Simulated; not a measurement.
Se31Mg32: several calculations on one system

## 1. Relaxation

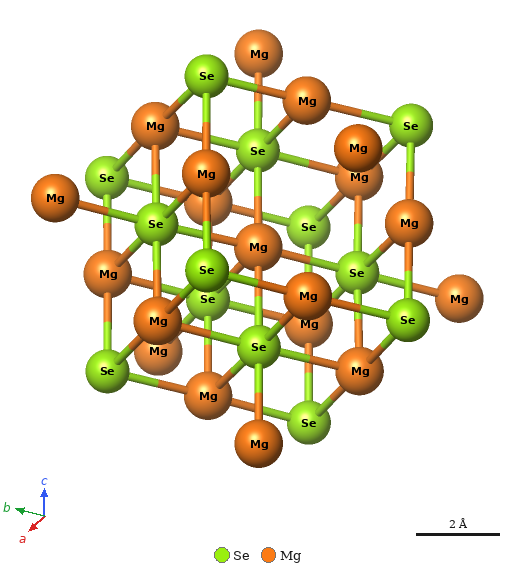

This is the input geometry for a relaxation of a defect cell of composition Se31Mg32 (cell charge +1). The picture is a ball-and-stick view of the atoms within 5.8 Å of the atom that moves most (axes of the cell of the calculation), seen from a free direction.

The calculation used an electronic-structure code, DFT, PBEsol, PAW, plane waves.

Set-up: plane-wave cutoff 420 eV; k-point mesh 1 × 1 × 1; mesh shifted by (0.25, 0.25, 0.25); collinear spin; atoms relaxed in a fixed cell; force threshold 0.03 eV/Å; at most 80 steps.

```
CELL_PARAMETERS angstrom
10.89949 0.00000 0.00000
0.00000 10.89949 0.00000
0.00000 0.00000 10.89949
ATOMIC_POSITIONS crystal
Se 0.24956 0.99977 0.99749
Se 0.25025 0.99894 0.50101
Se 0.24797 0.50093 0.99886
Se 0.74754 0.99763 0.00276
Se 0.75023 0.00072 0.49868
Se 0.75229 0.49642 0.00173
Se 0.75201 0.49834 0.50250
Se 0.99981 0.24855 0.99922
Se 0.99831 0.25006 0.49963
Se 0.99936 0.75072 0.99993
Se 0.99945 0.75109 0.50310
Se 0.49909 0.24922 0.00045
Se 0.50102 0.25302 0.50337
Se 0.49931 0.75146 0.00057
Se 0.49992 0.75071 0.49859
Se 0.99541 0.00259 0.24971
Se 0.99866 0.99888 0.74934
Se 0.00128 0.49764 0.24795
Se 0.00038 0.50085 0.75418
Se 0.50353 0.00235 0.24862
Se 0.49935 0.00190 0.75144
Se 0.49940 0.49749 0.24895
Se 0.49709 0.50112 0.75077
Se 0.24973 0.25182 0.25113
Se 0.24851 0.24454 0.75141
Se 0.24823 0.74948 0.24972
Se 0.25121 0.74947 0.74918
Se 0.75180 0.24863 0.25068
Se 0.74804 0.25127 0.74861
Se 0.74605 0.74978 0.25015
Se 0.74869 0.74975 0.74784
Mg 0.00242 0.00119 0.99733
Mg 0.99722 0.00178 0.49741
Mg 0.00277 0.49868 0.00046
Mg 0.00113 0.49800 0.49890
Mg 0.50036 0.99792 0.99583
Mg 0.49748 0.00232 0.49991
Mg 0.49751 0.49860 0.99986
Mg 0.49693 0.49997 0.50289
Mg 0.25072 0.24782 0.00206
Mg 0.25084 0.24863 0.50078
Mg 0.24953 0.74935 0.99860
Mg 0.25075 0.75074 0.49922
Mg 0.75176 0.25246 0.99908
Mg 0.74771 0.25133 0.50085
Mg 0.75038 0.74877 0.00250
Mg 0.74665 0.74890 0.50022
Mg 0.25107 0.00048 0.24997
Mg 0.24988 0.00046 0.74794
Mg 0.24866 0.50048 0.24803
Mg 0.25030 0.50197 0.75043
Mg 0.75244 0.00195 0.24891
Mg 0.75219 0.00051 0.75200
Mg 0.74796 0.50004 0.25312
Mg 0.74918 0.49893 0.75006
Mg 0.99852 0.25106 0.25079
Mg 0.00066 0.25222 0.75112
Mg 0.99832 0.75131 0.24859
Mg 0.99772 0.74860 0.74959
Mg 0.49890 0.24843 0.25132
Mg 0.49790 0.25020 0.74893
Mg 0.50055 0.74702 0.25229
Mg 0.49949 0.75373 0.74967
```

Where does the relaxation end?

Answer. Over 2 accepted moves (3 points after the start) the energy falls by 0.392 eV per cell of the calculation. Largest force component: 0.58 eV/Å at the start, 0.011 eV/Å at the end. 1 step only repeated the SCF at the same geometry. The largest moves, 0.11 Å, are those of Se25 and Mg39. Mg39 goes along [3 0 −1]. Largest moves by element: Mg 0.11 Å, Se 0.11 Å. The cell stays as it was. Some distances before and after: Se7–Mg39 2.780 → 2.649 Å, Se25–Mg51 2.806 → 2.693 Å, Se22–Mg39 2.768 → 2.691 Å, Se13–Mg45 2.689 → 2.759 Å. Bond angles that change, for instance: Mg39–Se15–Mg43 89.3° → 94.8°, Mg39–Se13–Mg41 90.1° → 94.7°, Se22–Mg39–Se23 179.3° → 175.4°. The run took 8.7 s on 1 × NVIDIA GB300 Max-Q with 8 threads of Arm Neoverse-V2, peak memory 2.3 GiB.

After the run, drawn alike:

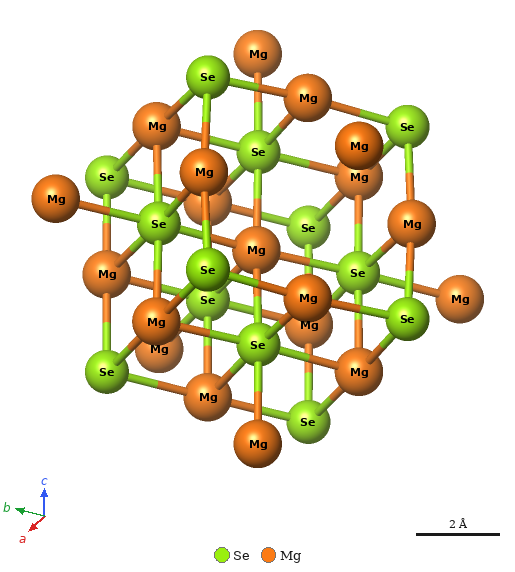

Limits of the set-up: the cell is charged, on a uniform background, and energies carry no finite-size correction.

## 2. Relaxation

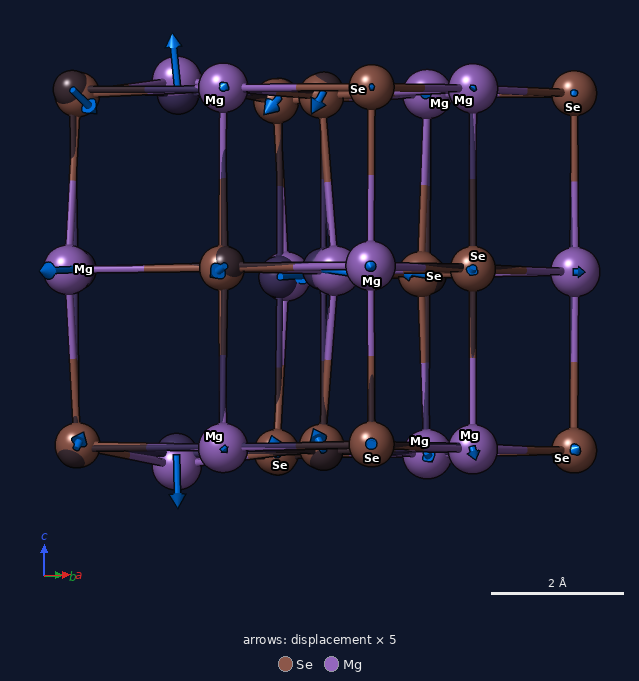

A relaxation of a defect cell of composition Se31Mg32 (cell charge +2). The starting structure is drawn faded, the final one solid; blue arrows show the displacements, magnified 5 times.

Style: ball-and-stick. Shown: the atoms within 5.0 Å of the atom that moves most (axes of the cell of the calculation (origin shifted)), from a free direction.

Computed with DFT, PBEsol, PAW, plane waves. Set-up: plane-wave cutoff 420 eV; k-point mesh 1 × 1 × 1; mesh shifted by (0.25, 0.25, 0.25); no spin polarisation; atoms relaxed in a fixed cell; force threshold 0.03 eV/Å; at most 80 steps.

### What did the optimiser do to the structure, and how much energy did it gain?

The atom that moves furthest is a Mg atom (0.22 Å roughly along +a). By element the largest moves are Mg 0.22 Å, Se 0.14 Å. The lattice vectors keep their values. Near-neighbour distances that change, for instance: Mg–Se 2.780 → 2.533 Å, Mg–Se 2.806 → 2.677 Å, Mg–Se 2.689 → 2.786 Å, Mg–Se 2.768 → 2.677 Å. Bond angles that change, for instance: Se–Mg–Se 179.3° → 169.0°, Se–Mg–Se 178.2° → 169.1°, Se–Mg–Se 88.7° → 95.4°. The energy falls by 1.234 eV per cell of the calculation in 3 geometry steps. The largest force component goes from 1.1 to 0.0097 eV/Å.

Limits of the set-up: the cell is charged, on a uniform background, and energies carry no finite-size correction.

## 3. Defect

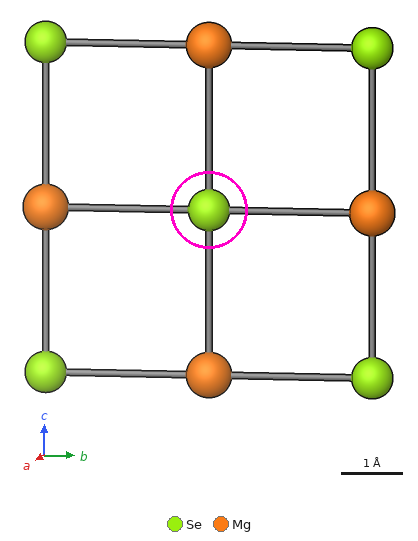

Perfect MgSe. The picture is a ball-and-stick view of the atoms within 4.6 Å of one point, in a slice 3.4 Å thick across the line of sight, seen slightly off an axis.

Method: DFT, PBEsol, PAW, plane waves. (plane-wave cutoff 420 eV; k-point mesh 1 × 1 × 1; mesh shifted by (0.25, 0.25, 0.25); collinear spin) Fermi-Dirac smearing of 0.01 eV. A uniform background neutralises the charged cell. The axes drawn are those of the host's conventional cell.

A selenium atom is taken out (a vacancy) at the ringed place, in charge state +1. The supercell has 64 sites, and the atoms are relaxed at the host's cell.

**Predict the relaxed surroundings of the defect.**

Around the empty Se site the host had 6 Mg at 2.72 Å; after relaxation the nearest atoms are 6 Mg at 2.80 to 2.81 Å. Of the host's atoms, a magnesium atom moves furthest from its site, by 0.08 Å. The cell's net moment is 1.00 μB.

The relaxed defect, seen from the same direction:

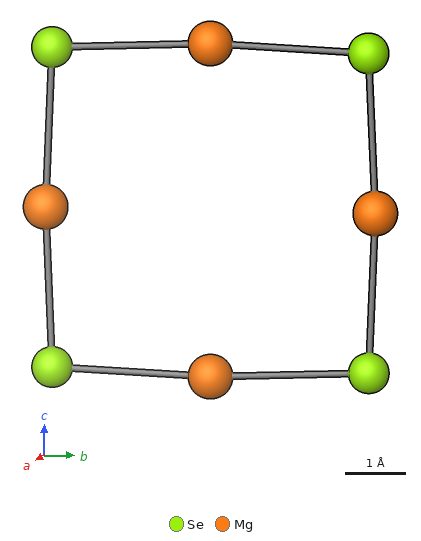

Limits of the set-up: the cell is charged, on a uniform background, and energies carry no finite-size correction.

## 4. Defect

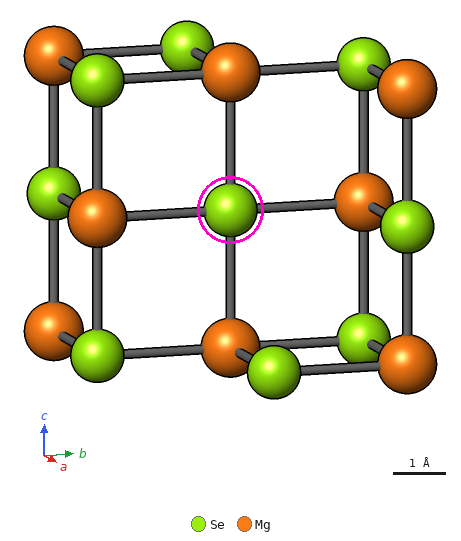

Perfect MgSe. A ball-and-stick model of the atoms within 5.4 Å of one point, in a slice 5.0 Å thick across the line of sight, seen slightly off an axis.

Level of theory: DFT, PBEsol, PAW, plane waves. Settings: plane-wave cutoff 420 eV; k-point mesh 1 × 1 × 1; mesh shifted by (0.25, 0.25, 0.25); no spin polarisation. Fermi-Dirac smearing of 0.01 eV. A uniform background neutralises the charged cell. The axes drawn are those of the host's conventional cell.

A selenium atom is taken out (a vacancy) at the ringed place, in charge state +2. The supercell has 64 sites, and the atoms are relaxed at the host's cell.

Predict the relaxed surroundings of the defect.

Around the empty Se site the host had 6 Mg at 2.72 Å; after relaxation the nearest atoms are 6 Mg at 2.91 to 2.92 Å. Of the host's atoms, a magnesium atom moves furthest from its site, by 0.19 Å.

The relaxed defect, seen from the same direction:

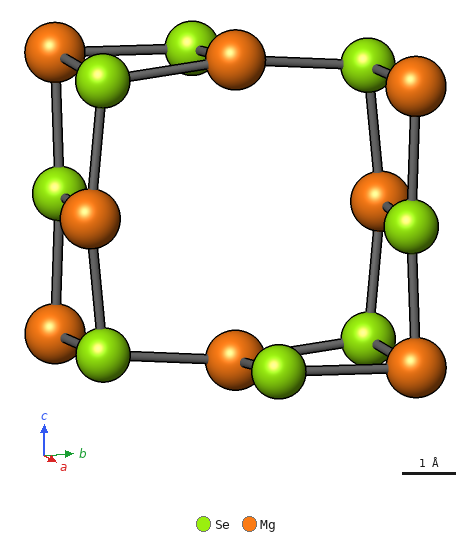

Limits of the set-up: the cell is charged, on a uniform background, and energies carry no finite-size correction.
